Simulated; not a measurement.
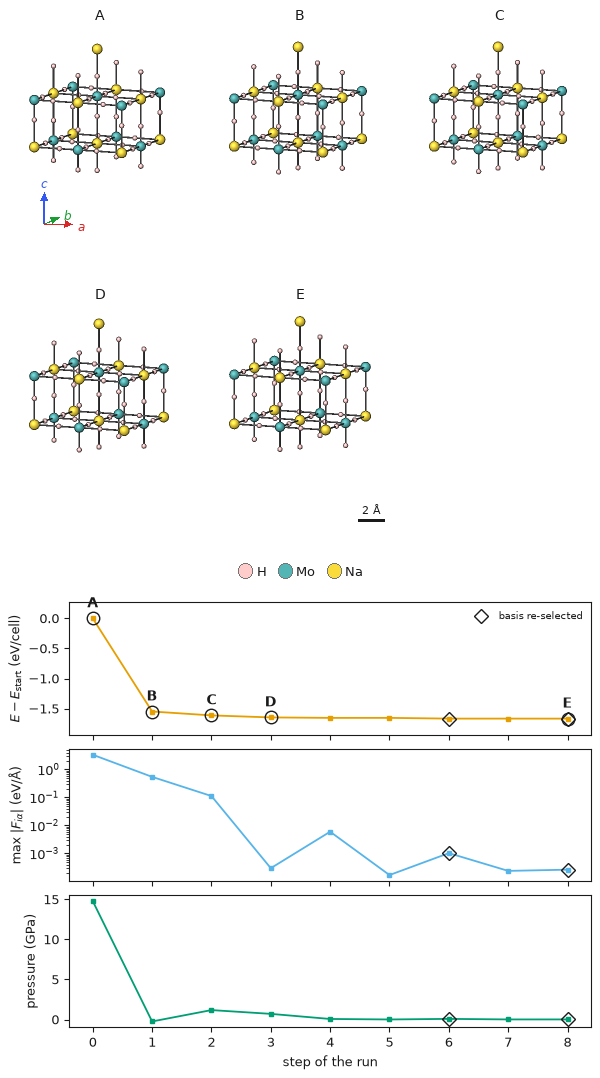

Frames of a relaxation of a crystal of NaMoH$_{6}$ (a generated structure, set up in Fm-3m), marked on the history of the run. Style: ball-and-stick. Shown: the atoms within 5.8 Å of the atom that moves most (axes of the conventional cell (4 times the calculation's cell)), slightly off an axis. Lengths and directions refer to the drawn axes.

The start is a swapped structure.

These are results of DFT, PAW plane waves, PBEsol, not measurements. (plane-wave cutoff 420 eV; k-point mesh 6 × 6 × 6; occupations methfessel paxton; smearing width 0.0101 eV; no spin polarisation; cell and atoms relaxed; at most 80 steps)

Describe the path.

The energy falls by 1.665 eV per cell of the calculation in 6 accepted moves (8 points after the start). The largest force component goes from 3.3 to 0.00026 eV/Å. Pressure: 14.78 GPa at the start and 0.01 GPa at the end. The SCF was repeated twice at an unchanged geometry on a basis and grid sized afresh for the cell, which shifted the energy by 12.2 meV per cell of the calculation at most. The largest moves relative to the cell, 0.12 Å, are those of H atoms. Na and Mo stay in place. The volume changes by +14.1 %, with a = b = c 7.567 → 7.907 Å (+4.5 %). Some distances before and after: H–Mo 1.604 → 1.796 Å, H–Na 2.179 → 2.158 Å. The space group stays Fm-3m (No. 225). The run took 51 s on 2 threads of Arm Neoverse V1 (shared host), peak memory 0.37 GiB. From step 0 to 1: H atoms move most (0.19 Å), volume +4.3 %, energy −1.547 eV per cell of the calculation. From step 1 to 2: H atoms move most (0.03 Å), volume +0.2 %, energy −64.5 meV per cell of the calculation. From step 2 to 3: H atoms move most (0.03 Å), volume +4.3 %, energy −33.6 meV per cell of the calculation. From step 3 to 8: H atoms move most (0.02 Å), volume +4.7 %, energy −20.0 meV per cell of the calculation.
